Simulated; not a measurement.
# 1 ML Ni on Ir(111), hcp site, 2 substrate layers: which magnetic order is lowest, part 2 of 2

Does 1 ML Ni on Ir(111), hcp site, 2 substrate layers prefer parallel or opposed moments?

Plane-wave spin-polarised DFT; first run at PBE; each input names its own settings.

So far. Step 4 (Start 1: ferro +): The run ends ferromagnetic, with moments up to 0.501 μB.

### Step 5. Start 2: antiferro q=(0,1/2,0) +−

Level of this step: PBE; plane-wave spin-polarised DFT, collinear, PAW, self-consistent single point; PAW set soft_1.

Wavevectors q are in fractions of the reciprocal vectors of the first cell as typed.

Opposed moments come next; the k mesh has the same density, so that energies compare.

The cell is doubled to 6 atoms to hold this order.

input.yaml

```yaml
crystal:
  lattice:
    - [2.70906759, 0.0, 0.0]
    - [-2.7090676, 4.6922427, 0.0]
    - [0.0, 0.0, 18.28203]
  atoms:
    - { symbol: Ir, position: [0.0, 0.0, 0.38426574] }
    - { symbol: Ir, position: [0.0, 0.5, 0.38426574] }
    - { symbol: Ir, position: [0.66666667, 0.166666665, 0.50438355] }
    - { symbol: Ir, position: [0.66666667, 0.666666665, 0.50438355] }
    - { symbol: Ni, position: [0.0, 0.0, 0.6152307], spin: 1.0 }
    - { symbol: Ni, position: [0.0, 0.5, 0.6152307], spin: -1.0 }
magnetization:
  spin_polarized: true
kpoints:
  mp_grid: { grid: [16, 8, 1] }
hamiltonian:
  xc: pbe
  pseudopotentials: { kind: paw, paw: { folder: soft_1 } }
scf:
  occupations: { method: fermi_dirac, width: 0.1 }
checkpoint:
  write: ground.run
  compress: false
  write_wavefunctions: false
  write_every: 100000
```

Run with:

```sh
> dft run input.yaml --threads 4 --pin off --max-ram 8192MiB --backend cpu --events-out ev --progress --plain --runs-dir out
```

Numbers of over 12 decimals in the logs are rounded to 6 here.

The program printed:

```text
[...]
Crystal: 6 atoms, lattice volume = 232.394 Å³
Basis set: ecut = 420 eV, 4531 PW (Γ)
Bands: 64, of which v1, the nominal top of the filled ones, is band 52 counted from 1 (51 counted from 0)
Symmetry: 2 space group operations
[...]
k-points: 41 of 128 (time reversal used)
[...]
Starting moments: Σ|m| = 2 μB on 2 of 6 sites
Starting magnetic order: antiferromagnet; a translation exchanges its spin sublattices: spin-degenerate at every k-point
[...]
SCF iter   1: F=—  HF=-59421.438644 eV  |F-HF|=—  |Δ(HF+E_count)|=         —  Δρ=2.01e-2 (↑2.01e-2 ↓2.01e-2)  dr2=3.74e0  dr2_m=4.72e-1  M=0.000 μB ∫|m|=1.374 μB  β_m=0.30  ethr=3.10e-3  ⟨swp⟩=8.7  Hψ=12298  notcnv=0  defer=21
[...]
SCF iter  19: F=-59423.145267 eV  HF=-59423.145267 eV  |F-HF|=0.00e0  |Δ(HF+E_count)|=  1.82e-10  Δρ=1.59e-7 (↑1.55e-7 ↓1.59e-7)  dr2=1.05e-10  dr2_m=3.80e-11  M=0.000 μB ∫|m|=0.000 μB  ethr=1.00e-12  ⟨swp⟩=1.1  Hψ=8475  notcnv=0
SCF 1 converged in 19 iterations: F = -59423.145267 eV  dr2 = 1.05e-10
[...]
the translation (0, 0.5, 0) carries every atom to within crystal.symmetry.tolerance of an atom of its element with the starting moment reversed, but both spin channels are solved: the run starts from a saved state that isn't shown to keep it, or this solve from the single point that its walk made first
[...]
SCF iter   7: F=-59423.158784 eV  HF=-59423.158784 eV  |F-HF|=1.51e-8  |Δ(HF+E_count)|=  1.75e-10  Δρ=1.14e-6 (↑8.99e-7 ↓1.14e-6)  dr2=1.55e-8  dr2_m=6.82e-11  M=1.241 μB ∫|m|=1.381 μB  ethr=1.50e-11  ⟨swp⟩=1.1  Hψ=15251  notcnv=0
SCF 2 converged in 7 iterations: F = -59423.158784 eV  dr2 = 1.55e-8
[...]
SCF iter   2: F=-59423.158784 eV  HF=-59423.158784 eV  |F-HF|=4.69e-9  |Δ(HF+E_count)|=  6.40e-10  Δρ=4.64e-7 (↑4.64e-7 ↓3.41e-7)  dr2=5.07e-9  dr2_m=3.46e-11  M=1.241 μB ∫|m|=1.381 μB  ethr=1.29e-11  ⟨swp⟩=6.9  Hψ=13219  notcnv=0
SCF 3 converged in 2 iterations: F = -59423.158784 eV  dr2 = 5.07e-9
Starting moments: Σ|m| = 16 μB on 6 of 6 sites
SCF iter   1: F=—  HF=-59422.599654 eV  |F-HF|=—  |Δ(HF+E_count)|=         —  Δρ=1.25e-1 (↑1.25e-1 ↓1.04e-1)  dr2=7.25e1  dr2_m=2.04e1  M=4.360 μB ∫|m|=4.862 μB  β_m=0.30  ethr=3.10e-3  ⟨swp⟩=8.3  Hψ=25589  notcnv=0
[...]
SCF iter  34: F=-59423.158784 eV  HF=-59423.158784 eV  |F-HF|=2.08e-9  |Δ(HF+E_count)|=   8.56e-9  Δρ=1.01e-6 (↑8.25e-7 ↓1.01e-6)  dr2=3.63e-9  dr2_m=9.74e-10  M=1.242 μB ∫|m|=1.381 μB  ethr=1.38e-11  ⟨swp⟩=1.2  Hψ=15716  notcnv=0
SCF 4 converged in 34 iterations: F = -59423.158784 eV  dr2 = 3.63e-9
WARN: the starting moments were not kept: 1 of 2 ended reversed and 1 kept their direction, counting a site from 0.1 of the cell's largest site moment. The largest reversed, site 5 (counted from 0, in the order of the report's site_moments_mub), started with -1.0 μB and closes at +5.0e-1 μB in its sphere. The starting moments cancel, and the net magnetisation is 1.3e0 μB in size, over 0.1 of its absolute magnetisatio [...]
SCF converged after 2 iterations
Magnetization: 1.2414 μB (52.6207 up, 51.3793 down)
Absolute magnetization: 1.3834 μB (∫|ρ↑−ρ↓|, with the PAW one-centre terms)
[...]
Per-site moments (μB) at R_I (Å): [(0.023216, 1.112126), (0.023216, 1.112126), (0.106914, 1.055959), (0.106914, 1.055959), (0.501095, 1.055959), (0.501095, 1.055959)]
Free energy (F): -59423.158784 eV
[...]
Internal energy: -59422.806542 eV  (E = F + TS)
E sigma→0 (E₀):  -59422.982663 eV
Entropy (-TS):   -0.352242 eV (-58.707 meV/atom)
Fermi energy:    4.490599 eV
[...]
--- Band table (eV; the first three rows and the last of 82) ---
  k-point 0 ↑: bands = [... 48 lower, 3.9282, 3.9482, 4.0147, 4.0147, 4.8115, 4.9809, 4.9809, 5.1207, ... 8 higher]
  k-point 1 ↑: bands = [... 48 lower, 3.8311, 3.8969, 3.9964, 4.0729, 4.5852, 4.7981, 4.9940, 5.3271, ... 8 higher]
  k-point 2 ↑: bands = [... 48 lower, 3.3815, 3.7586, 3.8945, 3.9581, 4.3088, 4.6197, 4.9466, 4.9993, ... 8 higher]
  k-point 40 ↓: bands = [... 48 lower, 4.3138, 4.3138, 4.5927, 4.5927, 5.3111, 5.3111, 6.9004, 6.9004, ... 8 higher]
```

It took 6.2 min on 4 threads of Arm Neoverse V1, shared host; peak memory 2.8 GiB.

Site moment by atom:

| atom | site moment (μB) |
| --- | --- |
| Ir1 | 0.023 |
| Ir2 | 0.023 |
| Ir3 | 0.107 |
| Ir4 | 0.107 |
| Ni5 | 0.501 |
| Ni6 | 0.501 |

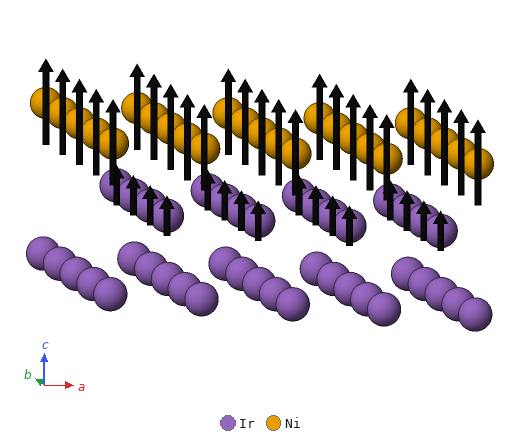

Site moment as arrows, the longest 0.501 μB. Up and down stand for the sign. Arrows give size and sign along the axis of quantisation, drawn up and down the page. Each arrow also spans its atom, so small moments look longer than they are. 4×2×1 cells are drawn. Some periodic images of atoms are drawn too.

The run ends ferromagnetic, with moments up to 0.501 μB; some typed moments turned over.

### Step 6. The states side by side

Lowest of the starts tried; no proof of the ground state; «order kept» is no where a typed moment turned over or fell under 0.15 μB. Ranking, by row:

| typed order | final state | order kept | energy over the lowest (meV an atom) | energy (meV a magnetic atom) | largest moment (μB) | net moment (μB a cell) | atoms |
| --- | --- | --- | --- | --- | --- | --- | --- |
| antiferro q=(0,1/2,0) +- | ferromagnetic | no | 0 | 0 | 0.501 | 1.241 | 6 |
| ferro + | ferromagnetic | yes | 0 | 0 | 0.501 | 0.621 | 3 |

### Step 7. Outcome

```yaml
lowest_state_found: ferromagnetic (typed antiferro q=(0,1/2,0) +−)
largest_site_moment_in_that_state: 0.501 μB
net_moment_a_cell_in_that_state: 1.24 μB
```

What this shows: Of the runs that finished, the ferromagnetic state from the start «antiferro q=(0,1/2,0) +−» lies lowest, with moments up to 0.501 μB. 1 of 2 starts lost or turned typed moments, so their energies belong to the state reached, not the one typed.

What this leaves open: Only free energies at a smearing of 0.1 eV are compared; with states at the Fermi level the differences shift at zero width. Only 1 distinct collinear end states were compared; further patterns, canted and longer-period orders are not in the ranking.

[Logs and program files are shortened in this print: banners, set-up blocks, solver, clock and traceback lines can be left out without a mark of their own.]

[Logs are printed without paths, hosts, clocks, repeated set-up lines and the standing remarks that a program may print on its own settings, such as how far it seeks lower states.]

[Hosts, paths, dates, database ids (printed as entryN), source tags and the programs' standing remarks are cut or masked in the printed files.]

[Where a cell is said to come from a database of computed structures, the database is the Materials Project.]
